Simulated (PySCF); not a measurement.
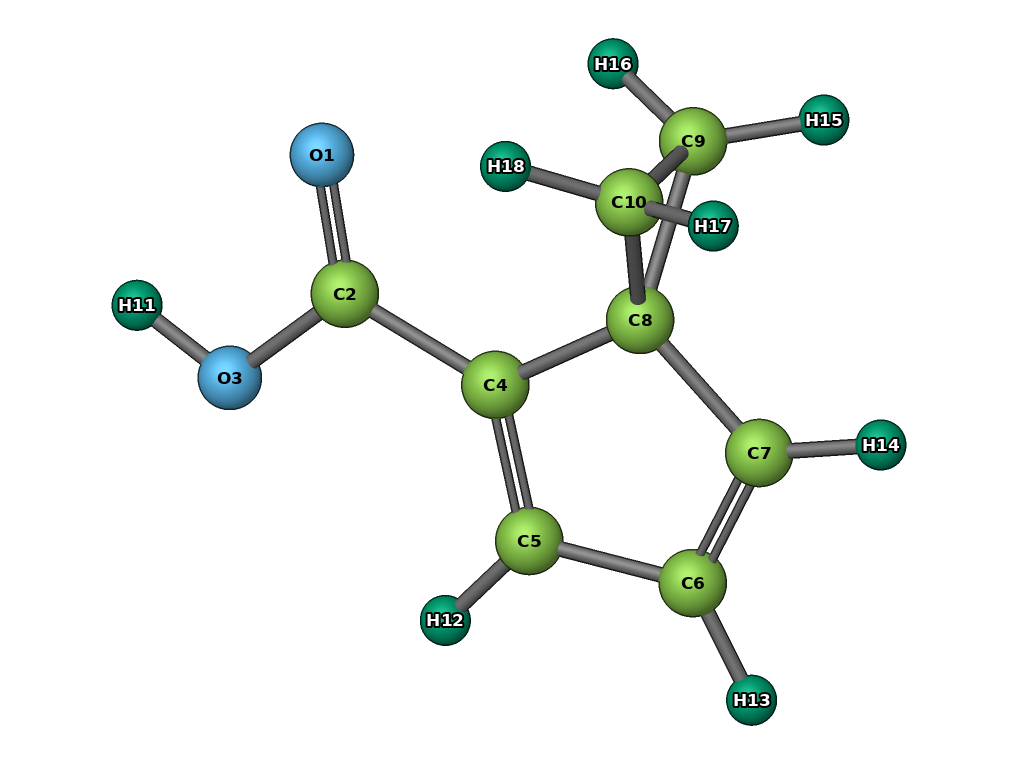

The questions are on isotropic NMR shieldings of the O atoms. The geometry was computed by an optimisation with PBE0-D3(BJ)/def2-SVP. No frequency run is at hand to confirm it as a minimum. Method: GIAO PBE0/pcSseg-1 NMR shielding, non-relativistic, IEF-PCM dimethylsulfoxide (PySCF 2.14.0).

List the isotropic NMR shieldings of the O atoms.

```csv
atom,σ (ppm)
O1,−43.2
O3,132.5
```

Run time: the PBE0/pcSseg-1 NMR shielding run behind this needed 55 s of wall time on one thread of Intel Xeon Platinum 8259CL. Shared host.
